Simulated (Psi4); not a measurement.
Energy and gradient calculation of C$_{2}$H$_{3}$Cl$_{2}$Si

System: C$_{2}$H$_{3}$Cl$_{2}$Si, multiplicity 2.
Method: PBE0/def2-SVPD, UKS (Psi4 1.11).

The geometry comes from this level: PBE0-D4/def2-TZVP.

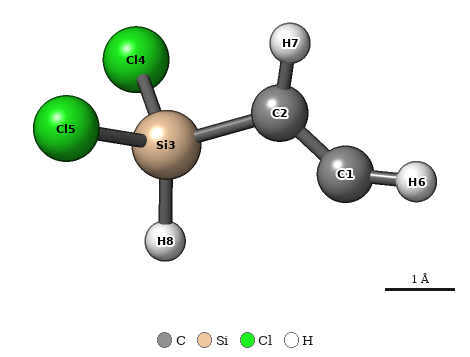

*The input geometry (ball-and-stick view, seen at a tilt; atoms are numbered from 1 in the order of the input).*

Bond lengths as drawn: Cl–Si 2.05 Å, C–C 1.30 Å, C–H 1.08 to 1.10 Å, C–Si 1.85 Å and H–Si 1.47 Å.

## The input (job.dat)
```
memory 1.6 GB

molecule geom {
  0 2
  C     -0.467200     1.549800     0.659300
  C     -0.193600     0.279100     0.737900
  Si     0.301600    -0.635800    -0.791100
  Cl    -1.013100    -2.166600    -1.130900
  Cl     2.164100    -1.443500    -0.534600
  H     -0.772500     2.376400     1.285600
  H     -0.249600    -0.262100     1.689000
  H      0.322500     0.245600    -1.971100
  symmetry c1
}

set globals {
  basis       def2-SVPD
  reference   uks
  scf_type    df
  level_shift 0.5
}

e, wfn = gradient('pbe0', return_wfn=True)
```

Run on 1 thread of Intel Xeon (Granite Rapids), 16 GiB of memory available, shared host.

Run as:
```bash
psi4 -n 1 job.dat job.out
```

## What the program printed
```
Psi4 1.11 release

gradient() will perform analytic gradient computation.

   => Loading Basis Set <=

    Name: DEF2-SVPD
    Role: ORBITAL
    Keyword: BASIS

         ---------------------------------------------------------
                                   SCF
                              UKS Reference
                        1 Threads,   1525 MiB Core
         ---------------------------------------------------------

  ==> Geometry <==

    Molecular point group: c1
    Full point group: C1

    Geometry (in Angstrom), charge = 0, multiplicity = 2:

       Center              X                  Y                   Z               Mass
    ------------   -----------------  -----------------  -----------------  -----------------
         C           -0.787777260617     2.507903348476     1.160311419246    12.000000000000
         C           -0.514177260617     1.237203348476     1.238911419246    12.000000000000
         SI          -0.018977260617     0.322303348476    -0.290088580754    27.976926534650
         CL          -1.333677260617    -1.208496651524    -0.629888580754    34.968852682000
         CL           1.843522739383    -0.485396651524    -0.033588580754    34.968852682000
         H           -1.093077260617     3.334503348476     1.786611419246     1.007825032230
         H           -0.570177260617     0.696003348476     2.190011419246     1.007825032230
         H            0.001922739383     1.203703348476    -1.470088580754     1.007825032230

  Running in c1 symmetry.

  Rotational constants: A =      0.08150  B =      0.07278  C =      0.04127 [cm^-1]
  Rotational constants: A =   2443.17511  B =   2181.81738  C =   1237.17742 [MHz]
  Nuclear repulsion =  320.208070289993145

  Charge       = 0
  Multiplicity = 2
  Electrons    = 63
  Nalpha       = 32
  Nbeta        = 31

  ==> Algorithm <==

  SCF Algorithm Type is DF.
  DIIS enabled.
  MOM disabled.
  Fractional occupation disabled.
  Guess Type is SAD.
  Energy threshold   = 1.00e-08
  Density threshold  = 1.00e-08
  Integral threshold = 1.00e-12

  ==> Primary Basis <==

  Basis Set: DEF2-SVPD
    Blend: DEF2-SVPD
    Number of shells: 60
    Number of basis functions: 142
    Number of Cartesian functions: 152
    Spherical Harmonics?: true
    Max angular momentum: 2

  ==> DFT Potential <==

   => LibXC <=

    Version 7.1.2

   => Composite Functional: PBE0 <=

    PBE0 Hyb-GGA Exchange-Correlation Functional

    Deriv               =              1
    GGA                 =           TRUE
    Meta                =          FALSE

    Exchange Hybrid     =           TRUE
    MP2 Hybrid          =          FALSE

   => Exchange Functionals <=

    0.7500   Perdew, Burke & Ernzerhof

   => Exact (HF) Exchange <=

    0.2500               HF

   => Correlation Functionals <=

    1.0000   Perdew, Burke & Ernzerhof

   => LibXC Density Thresholds  <==

    XC_HYB_GGA_XC_PBEH:  1.00E-15

   => Molecular Quadrature <=

    Radial Scheme          =       TREUTLER
    Pruning Scheme         =           NONE
    Nuclear Scheme         =       TREUTLER

    Blocking Scheme        =         OCTREE
    BS radius alpha        =              1
    Pruning alpha          =              1
    Radial Points          =             75
    Spherical Points       =            302
    Total Points           =         172786
    Total Blocks           =           1369
    Max Points             =            256
    Max Functions          =            135
    Weights Tolerance      =       1.00E-15

   => Loading Basis Set <=

    Name: (DEF2-SVPD AUX)
    Role: JKFIT
    Keyword: DF_BASIS_SCF

  ==> Integral Setup <==

  DFHelper Memory: AOs need 0.093 GiB; user supplied 0.539 GiB.
  SCF_SUBTYPE=INCORE selected. In-core MEM_DF algorithm will be used.
  Using in-core AOs.

  ==> MemDFJK: Density-Fitted J/K Matrices <==

    J tasked:                   Yes
    K tasked:                   Yes
    wK tasked:                   No
    Memory [MiB]:               552
    Algorithm:                 Core
    Schwarz Cutoff:           1E-12
    Mask sparsity (%):       2.3110
    Fitting Condition:        1E-10

   => Auxiliary Basis Set <=

  Basis Set: (DEF2-SVPD AUX)
    Blend: DEF2-UNIVERSAL-JKFIT
    Number of shells: 182
    Number of basis functions: 588
    Number of Cartesian functions: 703
    Spherical Harmonics?: true
    Max angular momentum: 4

  Cached 100.0% of DFT collocation blocks in 0.579 [GiB].

  Minimum eigenvalue in the overlap matrix is 1.2963363105E-04.
  Reciprocal condition number of the overlap matrix is 1.4759278483E-05.
    Using symmetric orthogonalization.

  ==> Pre-Iterations <==

  SCF Guess: Superposition of Atomic Densities via on-the-fly atomic UHF (no occupation information).

   -------------------------
    Irrep   Nso     Nmo
   -------------------------
     A        142     142
   -------------------------
    Total     142     142
   -------------------------

  ==> Iterations <==

                           Total Energy        Delta E     RMS |[F,P]|

   @DF-UKS iter SAD: -1286.67215983181973   -1.28667e+03   0.00000e+00
   @DF-UKS iter   1: -1286.79872576679168   -1.26566e-01   3.89876e-03 ADIIS/DIIS
   @DF-UKS iter   2: -1286.77736547058839    2.13603e-02   4.03301e-03 ADIIS/DIIS
   @DF-UKS iter   3: -1286.96980525248728   -1.92440e-01   6.11983e-04 ADIIS/DIIS
   @DF-UKS iter   4: -1286.97302114719855   -3.21589e-03   3.09396e-04 ADIIS/DIIS
   @DF-UKS iter   5: -1286.97408169766300   -1.06055e-03   9.97655e-05 DIIS
   @DF-UKS iter   6: -1286.97423442681520   -1.52729e-04   2.61200e-05 DIIS
   @DF-UKS iter   7: -1286.97427248101826   -3.80542e-05   1.49962e-05 DIIS
   @DF-UKS iter   8: -1286.97428948064612   -1.69996e-05   1.01266e-05 DIIS
   @DF-UKS iter   9: -1286.97429540907387   -5.92843e-06   3.50080e-06 DIIS
   @DF-UKS iter  10: -1286.97429650384038   -1.09477e-06   1.03863e-06 DIIS
   @DF-UKS iter  11: -1286.97429653291283   -2.90725e-08   3.19566e-07 DIIS
   @DF-UKS iter  12: -1286.97429653520089   -2.28806e-09   5.85051e-08 DIIS
   @DF-UKS iter  13: -1286.97429653528593   -8.50378e-11   2.05782e-08 DIIS
   @DF-UKS iter  14: -1286.97429653529389   -7.95808e-12   9.96573e-09 DIIS
  Energy and wave function converged.

  ==> Post-Iterations <==

   Electrons on quadrature grid:
      Nalpha   =   31.9999989647 ; deviation = -1.035e-06
      Nbeta    =   30.9999958626 ; deviation = -4.137e-06
      Ntotal   =   62.9999948273 ; deviation = -5.173e-06

   @Spin Contamination Metric:   1.385649891E-02
   @S^2 Expected:                7.500000000E-01
   @S^2 Observed:                7.638564989E-01
   @S   Expected:                5.000000000E-01
   @S   Observed:                5.000000000E-01

    Orbital Energies [Eh]
    ---------------------

    Alpha Occupied:

       1A   -101.698391     2A   -101.698381     3A    -66.330439
       4A    -10.294781     5A    -10.261935     6A     -9.547293
       7A     -9.547290     8A     -7.286283     9A     -7.286274
      10A     -7.280287    11A     -7.280259    12A     -7.280178
      13A     -7.280172    14A     -5.411725    15A     -3.751219
      16A     -3.749576    17A     -3.746916    18A     -0.878955
      19A     -0.851139    20A     -0.814075    21A     -0.618573
      22A     -0.549016    23A     -0.512240    24A     -0.436294
      25A     -0.434469    26A     -0.421365    27A     -0.364634
      28A     -0.359616    29A     -0.345696    30A     -0.340615
      31A     -0.326721    32A     -0.266524

    Alpha Virtual:

      33A     -0.042676    34A      0.006063    35A      0.028614
      36A      0.032894    37A      0.034359    38A      0.053986
      39A      0.059220    40A      0.071053    41A      0.077190
      42A      0.083929    43A      0.095182    44A      0.098331
      45A      0.105504    46A      0.117443    47A      0.141339
      48A      0.150503    49A      0.157057    50A      0.161909
      51A      0.168472    52A      0.187051    53A      0.195556
      54A      0.209652    55A      0.215767    56A      0.232145
      57A      0.240949    58A      0.261448    59A      0.271624
      60A      0.275186    61A      0.281476    62A      0.282855
      63A      0.304127    64A      0.304256    65A      0.317698
      66A      0.323191    67A      0.330451    68A      0.336180
      69A      0.347814    70A      0.368131    71A      0.368171
      72A      0.375862    73A      0.379051    74A      0.389374
      75A      0.415271    76A      0.418133    77A      0.432310
      78A      0.456235    79A      0.469265    80A      0.469789
      81A      0.482418    82A      0.484064    83A      0.519213
      84A      0.535763    85A      0.546536    86A      0.576028
      87A      0.636634    88A      0.664325    89A      0.664662
      90A      0.696693    91A      0.748492    92A      0.753209
      93A      0.787289    94A      0.811861    95A      0.819209
      96A      0.894630    97A      0.902670    98A      0.932112
      99A      0.935348   100A      0.944459   101A      0.950214
     102A      0.973353   103A      0.984031   104A      0.989425
     105A      0.996832   106A      1.006854   107A      1.011058
     108A      1.013969   109A      1.047580   110A      1.083094
     111A      1.083311   112A      1.098262   113A      1.134494
     114A      1.166793   115A      1.184823   116A      1.208078
     117A      1.237945   118A      1.240516   119A      1.291122
     120A      1.325954   121A      1.366206   122A      1.452041
     123A      1.543766   124A      1.590706   125A      1.595258
     126A      1.640748   127A      1.666871   128A      1.789167
     129A      1.792723   130A      1.802162   131A      1.863144
     132A      1.962594   133A      2.007697   134A      2.103142
     135A      2.172964   136A      2.215125   137A      2.345524
     138A      2.516839   139A      2.554709   140A      2.733861
     141A      2.997949   142A      3.355377

    Beta Occupied:

       1A   -101.698357     2A   -101.698346     3A    -66.330019
       4A    -10.277593     5A    -10.263807     6A     -9.547259
       7A     -9.547256     8A     -7.286156     9A     -7.286147
      10A     -7.280277    11A     -7.280248    12A     -7.280165
      13A     -7.280159    14A     -5.411087    15A     -3.750837
      16A     -3.748991    17A     -3.746142    18A     -0.878412
      19A     -0.850897    20A     -0.795552    21A     -0.598866
      22A     -0.539720    23A     -0.498382    24A     -0.435861
      25A     -0.425677    26A     -0.417463    27A     -0.361559
      28A     -0.359168    29A     -0.344963    30A     -0.337188
      31A     -0.318811

    Beta Virtual:

      32A     -0.089444    33A     -0.028328    34A      0.009925
      35A      0.033538    36A      0.033727    37A      0.036836
      38A      0.058002    39A      0.062361    40A      0.073731
      41A      0.077581    42A      0.085785    43A      0.098126
      44A      0.099449    45A      0.105703    46A      0.121450
      47A      0.143639    48A      0.155637    49A      0.157689
      50A      0.163432    51A      0.169941    52A      0.196802
      53A      0.199302    54A      0.217882    55A      0.225403
      56A      0.236541    57A      0.247803    58A      0.264542
      59A      0.276094    60A      0.279744    61A      0.283032
      62A      0.288703    63A      0.304628    64A      0.308206
      65A      0.320680    66A      0.325302    67A      0.334325
      68A      0.343263    69A      0.355267    70A      0.375104
      71A      0.375136    72A      0.379823    73A      0.380676
      74A      0.394783    75A      0.418793    76A      0.420870
      77A      0.437540    78A      0.464339    79A      0.471827
      80A      0.476524    81A      0.485974    82A      0.488949
      83A      0.529543    84A      0.542547    85A      0.559123
      86A      0.587365    87A      0.637595    88A      0.666362
      89A      0.668145    90A      0.701040    91A      0.751937
      92A      0.755811    93A      0.793588    94A      0.815532
      95A      0.824531    96A      0.904411    97A      0.914380
      98A      0.936137    99A      0.939233   100A      0.948020
     101A      0.959142   102A      0.987489   103A      0.989588
     104A      0.996735   105A      1.004538   106A      1.009977
     107A      1.012203   108A      1.019768   109A      1.050967
     110A      1.083671   111A      1.084359   112A      1.100378
     113A      1.146654   114A      1.167472   115A      1.192544
     116A      1.208653   117A      1.240879   118A      1.241400
     119A      1.301065   120A      1.332521   121A      1.370704
     122A      1.455272   123A      1.546363   124A      1.594914
     125A      1.607616   126A      1.664037   127A      1.697961
     128A      1.792823   129A      1.796986   130A      1.839214
     131A      1.879712   132A      1.972853   133A      2.033242
     134A      2.116518   135A      2.186444   136A      2.218229
     137A      2.370233   138A      2.534918   139A      2.565685
     140A      2.748077   141A      3.016598   142A      3.377664

    Final Occupation by Irrep:
              A
    DOCC [    31 ]
    SOCC [     1 ]
    NA   [    32 ]
    NB   [    31 ]

  @DF-UKS Final Energy: -1286.97429653529389

   => Energetics <=

    Nuclear Repulsion Energy =            320.2080702899931453
    One-Electron Energy =               -2412.7152970944925983
    Two-Electron Energy =                 872.6424711896604549
    DFT Exchange-Correlation Energy =     -67.1095409204543927
    Empirical Dispersion Energy =           0.0000000000000000
    VV10 Nonlocal Energy =                  0.0000000000000000
    Total Energy =                      -1286.9742965352936608

  UHF NO Occupations:
  HONO-2 :   30  A 1.9989020
  HONO-1 :   31  A 1.9947397
  HONO-0 :   32  A 1.0000000
  LUNO+0 :   33  A 0.0052603
  LUNO+1 :   34  A 0.0010980
  LUNO+2 :   35  A 0.0003473
  LUNO+3 :   36  A 0.0001333

Computation Completed

Properties will be evaluated at   0.000000,   0.000000,   0.000000 [a0]

Properties computed using the SCF density matrix

 Multipole Moments:

 ------------------------------------------------------------------------------------
     Multipole            Electronic (a.u.)      Nuclear  (a.u.)        Total (a.u.)
 ------------------------------------------------------------------------------------

 L = 1.  Multiply by 2.5417464519 to convert [e a0] to [Debye]
 Dipole X            :          1.7754846           -2.0245910           -0.2491064
 Dipole Y            :         -5.7709634            6.4645848            0.6936214
 Dipole Z            :         -2.4643742            2.9508440            0.4864698
 Magnitude           :                                                    0.8830728

 ------------------------------------------------------------------------------------

	total time  =         14 seconds =       0.23 minutes

         ------------------------------------------------------------
                                   SCF GRAD
         ------------------------------------------------------------

  ==> Geometry <==

    Molecular point group: c1
    Full point group: C1

    Geometry (in Angstrom), charge = 0, multiplicity = 2:

       Center              X                  Y                   Z               Mass
    ------------   -----------------  -----------------  -----------------  -----------------
         C           -0.787777260617     2.507903348476     1.160311419246    12.000000000000
         C           -0.514177260617     1.237203348476     1.238911419246    12.000000000000
         SI          -0.018977260617     0.322303348476    -0.290088580754    27.976926534650
         CL          -1.333677260617    -1.208496651524    -0.629888580754    34.968852682000
         CL           1.843522739383    -0.485396651524    -0.033588580754    34.968852682000
         H           -1.093077260617     3.334503348476     1.786611419246     1.007825032230
         H           -0.570177260617     0.696003348476     2.190011419246     1.007825032230
         H            0.001922739383     1.203703348476    -1.470088580754     1.007825032230

  Nuclear repulsion =  320.208070289993145

  ==> Basis Set <==

  Basis Set: DEF2-SVPD
    Blend: DEF2-SVPD
    Number of shells: 60
    Number of basis functions: 142
    Number of Cartesian functions: 152
    Spherical Harmonics?: true
    Max angular momentum: 2

  ==> DFJKGrad: Density-Fitted SCF Gradients <==

    Gradient:                    1
    J tasked:                  Yes
    K tasked:                  Yes
    wK tasked:                  No
    Integrals threads:           1
    Memory [MiB]:             1144
    Schwarz Cutoff:          1E-12
    Fitting Condition:       1E-10

   => Auxiliary Basis Set <=

  Basis Set: (DEF2-SVPD AUX)
    Blend: DEF2-UNIVERSAL-JKFIT
    Number of shells: 182
    Number of basis functions: 588
    Number of Cartesian functions: 703
    Spherical Harmonics?: true
    Max angular momentum: 4

  ==> DFT Potential <==

   => LibXC <=

    Version 7.1.2

   => Composite Functional: PBE0 <=

    PBE0 Hyb-GGA Exchange-Correlation Functional

    Deriv               =              1
    GGA                 =           TRUE
    Meta                =          FALSE

    Exchange Hybrid     =           TRUE
    MP2 Hybrid          =          FALSE

   => Exchange Functionals <=

    0.7500   Perdew, Burke & Ernzerhof

   => Exact (HF) Exchange <=

    0.2500               HF

   => Correlation Functionals <=

    1.0000   Perdew, Burke & Ernzerhof

   => LibXC Density Thresholds  <==

    XC_HYB_GGA_XC_PBEH:  1.00E-15

   => Molecular Quadrature <=

    Radial Scheme          =       TREUTLER
    Pruning Scheme         =           NONE
    Nuclear Scheme         =       TREUTLER

    Blocking Scheme        =         OCTREE
    BS radius alpha        =              1
    Pruning alpha          =              1
    Radial Points          =             75
    Spherical Points       =            302
    Total Points           =         172786
    Total Blocks           =           1369
    Max Points             =            256
    Max Functions          =            135
    Weights Tolerance      =       1.00E-15

  -Total Gradient:
     Atom            X                  Y                   Z
    ------   -----------------  -----------------  -----------------
       1        0.001187211172    -0.008110421372     0.003469113066
       2       -0.001985328072     0.007975898041     0.000937453891
       3        0.001785377534    -0.008306360060     0.000625687489
       4        0.005804811435     0.007410027840     0.001829932393
       5       -0.008624190864     0.004140589399    -0.000875904269
       6        0.001648052695    -0.004579786233    -0.003228760693
       7        0.000356241986     0.002438655089    -0.004846327679
       8       -0.000156627054    -0.001064890726     0.002126804952

	total time  =          2 seconds =       0.03 minutes

    Psi4 run time: 0:00:16.41
```

## Summary

```tsv
quantity	value
outcome	converged
total energy	−1286.974297 hartree
basis functions	142
largest force	0.494 eV/Å
⟨S²⟩	0.764
dipole moment	2.24 D
wall time	18 s
peak memory	0.9 GiB
```
